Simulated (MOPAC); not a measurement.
# C4H11Al (SMILES CC(C)[CH2][AlH2]): PM6-D3H4

Aim: the vertical ionisation energy of C4H11Al at PM6-D3H4, from 2 runs. 

The calculation is run with MOPAC 23.2.5.

8 further runs of the same task are left out: 1 that didn't finish, 7 set aside as unsound or not needed.

**1. Starting point**

C4H11Al: 16 atoms, total charge 0, spin state singlet. As SMILES, `CC(C)[CH2][AlH2]`. The shape was relaxed beforehand at PM6-D3H4. This is one conformer, not always the lowest.

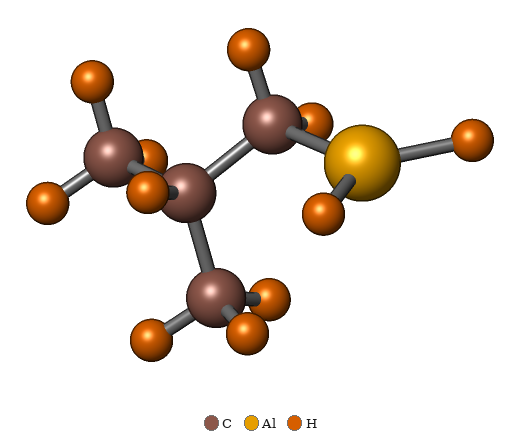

Viewed from a chosen angle; carbon brown, aluminium amber, hydrogen orange.

**2. Vibrational wavenumbers at PM6-D3H4**

The input, calc.mop:

```
PM6-D3H4 CHARGE=0 THERMO FORCE SINGLET AUX(PRECISION=6) THREADS=1
C4H11Al frequencies
CC(C)[CH2][AlH2]
C 0.309376 1 1.366901 1 -0.513234 1
C 0.483286 1 0.039778 1 0.254034 1
C 1.797607 1 -0.646209 1 -0.183863 1
C -0.685741 1 -0.918718 1 0.036960 1
Al -2.347684 1 -0.118784 1 0.677251 1
H 1.285485 1 1.899583 1 -0.566860 1
H -0.039024 1 1.171280 1 -1.550167 1
H -0.410323 1 2.038883 1 -0.000509 1
H 0.584944 1 0.278832 1 1.345601 1
H 2.665801 1 0.007980 1 0.042410 1
H 1.773610 1 -0.852032 1 -1.275307 1
H 1.920845 1 -1.607286 1 0.359383 1
H -0.535824 1 -1.858837 1 0.613737 1
H -0.808501 1 -1.167524 1 -1.038449 1
H -3.692881 1 -0.523270 1 -0.016968 1
H -2.316730 1 0.884948 1 1.879416 1
```

The run is started by

```sh
$ mopac calc.mop
```

calc.out:

```text
MOPAC v23.2.5
PM6-D3H4 CALCULATION RESULTS
[...]
           Empirical Formula: C4 H11 Al  =    16 atoms
      MOLECULAR POINT GROUP   :   C1
[...]
 DIPOLE           X         Y         Z       TOTAL
 POINT-CHG.    -0.030    -0.504     0.082     0.512
 HYBRID         0.067     0.539    -0.116     0.556
 SUM            0.036     0.035    -0.034     0.061
          GRADIENT NORM =   0.00765
[...]
          ZERO POINT ENERGY      82.160 KCAL/MOL
[...]
 FREQUENCY            55.03         C  4 -- Al 5         +13.1% (666.7%)      0.1%
[...]
 FREQUENCY            86.21         C  4 -- Al 5          +9.4% (354.2%)      0.0%
[...]
 FREQUENCY          2692.41         C  2 -- H  9         +48.1% ( 70.8%)    100.0%
[...]
 FREQUENCY          2785.99         C  4 -- H 14         +54.0% ( 71.3%)     98.4%
[...]
 FREQUENCY          2856.56         C  1 -- H  6         +23.0% ( 45.0%)     98.1%
[...]
 FREQUENCY          2858.44         C  3 -- H 11         +23.2% ( 45.3%)     97.9%
[...]
   TEMP. (K)   PARTITION FUNCTION   H.O.F.    ENTHALPY  HEAT CAPACITY ENTROPY
                                   KCAL/MOL   CAL/MOLE    CAL/K/MOL  CAL/K/MOL
 298.00  VIB.     0.1228D+03                  3189.8800    21.4111    20.2642
         ROT.     0.1680D+06                   888.2803     2.9808    26.8902
         INT.     0.2063D+08                  4078.1603    24.3919    47.1544
         TRA.     0.7725D+27                  1480.4672     4.9680    39.2701
         TOT.                       43.236    5558.6275    29.3599    86.4245
 200.00  VIB.     0.2072D+02                  1457.0933    14.1527    13.3092
         ROT.     0.9237D+05                   596.1613     2.9808    25.7016
[...]
           FORCE CONSTANT IN CARTESIAN COORDINATES (Millidynes/A)
    ATOM   CHEMICAL       X               Y               Z
   NUMBER   SYMBOL  FORCE CONSTANT  FORCE CONSTANT  FORCE CONSTANT
      1       C        6.810644        6.374205        6.335863
      2       C        7.415485        7.145943        7.307223
      3       C        6.450288        6.677914        6.361165
      4       C        6.035598        6.805852        6.650151
      5      Al        1.643284        6.032280        6.350015
      6       H        1.161006        2.390001        2.027253
      7       H        1.173132        0.793074        3.617772
      8       H        1.205737        3.425493        0.965029
      9       H        1.135650        1.452168        3.152506
     10       H        1.022033        1.534291        3.007733
[...]
 * JOB ENDED NORMALLY *
[...]
```

Run time: 0.62 s. Hardware: 1 thread of Arm Neoverse N1, shared host.

**3. The doublet cation: the energy at PM6-D3H4**

The input, c4h11al.mop:

```
PM6-D3H4 1SCF CHARGE=1 DISP AUX(PRECISION=9) THREADS=1
C4H11Al energy

C      0.309376 1     1.366901 1    -0.513234 1
C      0.483286 1     0.039778 1     0.254034 1
C      1.797607 1    -0.646209 1    -0.183863 1
C     -0.685741 1    -0.918718 1     0.036960 1
Al    -2.347684 1    -0.118784 1     0.677251 1
H      1.285485 1     1.899583 1    -0.566860 1
H     -0.039024 1     1.171280 1    -1.550167 1
H     -0.410323 1     2.038883 1    -0.000509 1
H      0.584944 1     0.278832 1     1.345601 1
H      2.665801 1     0.007980 1     0.042410 1
H      1.773610 1    -0.852032 1    -1.275307 1
H      1.920845 1    -1.607286 1     0.359383 1
H     -0.535824 1    -1.858837 1     0.613737 1
H     -0.808501 1    -1.167524 1    -1.038449 1
H     -3.692881 1    -0.523270 1    -0.016968 1
H     -2.316730 1     0.884948 1     1.879416 1
```

The run is started by

```sh
$ mopac c4h11al.mop
```

c4h11al.out, cut to the lines that bear on the results:

```text
MOPAC v23.2.5
PM6-D3H4 CALCULATION RESULTS
[...]
           Empirical Formula: C4 H11 Al  =    16 atoms
      MOLECULAR POINT GROUP   :   C1
[...]
     SCF FIELD WAS ACHIEVED
[...]
                              SUM =        267.32775 KCAL/MOL = FINAL HEAT OF FORMATION
          TOTAL ENERGY            =       -679.39180 EV
          ELECTRONIC ENERGY       =      -2971.55830 EV
          CORE-CORE REPULSION     =       2292.16649 EV
          COSMO AREA              =        147.16 SQUARE ANGSTROMS
          COSMO VOLUME            =        145.16 CUBIC ANGSTROMS
          IONIZATION POTENTIAL    =         16.022313 EV
          ALPHA SOMO LUMO (EV)    =        -16.280 -3.867
          BETA  SOMO LUMO (EV)    =        -16.022 -9.277
          NO. OF ALPHA ELECTRONS  =         15
          NO. OF BETA  ELECTRONS  =         14
          MOLECULAR WEIGHT        =         86.1124         POINT GROUP:  C1
[...]
                             CARTESIAN COORDINATES
   1    C        0.309376000     1.366901000    -0.513234000
[...]
              NET ATOMIC CHARGES AND DIPOLE CONTRIBUTIONS
  ATOM NO.   TYPE          CHARGE      No. of ELECS.   s-Pop       p-Pop       d-Pop
    1          C          -0.505157        4.5052     1.10004     3.40511
    2          C          -0.002019        4.0020     1.09621     2.90581
    3          C          -0.422739        4.4227     1.10718     3.31556
    4          C          -0.348082        4.3481     1.17728     3.17081
    5         Al           0.650444        2.3496     1.06863     1.24280     0.03813
    6          H           0.197341        0.8027     0.80266
    7          H           0.173689        0.8263     0.82631
    8          H           0.170402        0.8296     0.82960
    9          H           0.163976        0.8360     0.83602
   10          H           0.206538        0.7935     0.79346
   11          H           0.182355        0.8176     0.81764
   12          H           0.175306        0.8247     0.82469
[...]
 DIPOLE           X         Y         Z       TOTAL
 POINT-CHG.    -1.701    -1.167     0.579     2.142
 HYBRID         0.418    -0.490    -0.288     0.705
 SUM           -1.284    -1.657     0.291     2.116
[...]
                    (S**2)  =    0.755149
[...]
 * JOB ENDED NORMALLY *
[...]
```

Run time: 0.06 s. Hardware: 1 thread of Arm Neoverse N1, shared host.

**4. Summary of results**

At PM6-D3H4:

| quantity | value |
| --- | --- |
| run 2, PM6-D3H4: heat of formation | 43.2 kcal/mol |
| run 2, PM6-D3H4: lowest harmonic wavenumber | 55 cm⁻¹ |
| run 2, PM6-D3H4: highest harmonic wavenumber | 2858 cm⁻¹ |
| run 2, PM6-D3H4: zero-point energy | 343.8 kJ/mol |
| doublet cation: total energy | -24.96719 Eh |
| doublet cation: HOMO energy (over α and β) | -16.02 eV |
| doublet cation: LUMO energy (over α and β) | -9.28 eV |
| doublet cation: dispersion energy | -6.77 kJ/mol |
| doublet cation: heat of formation | 267.3 kcal/mol |
| doublet cation: ⟨S²⟩ | 0.755 |
| vertical ionisation energy (to the doublet cation) | 9.718 eV |

In words: Removing an electron at fixed nuclei costs 9.72 eV (224 kcal/mol). All 42 modes (run 2, PM6-D3H4) are real, so the shape is a minimum at this level.
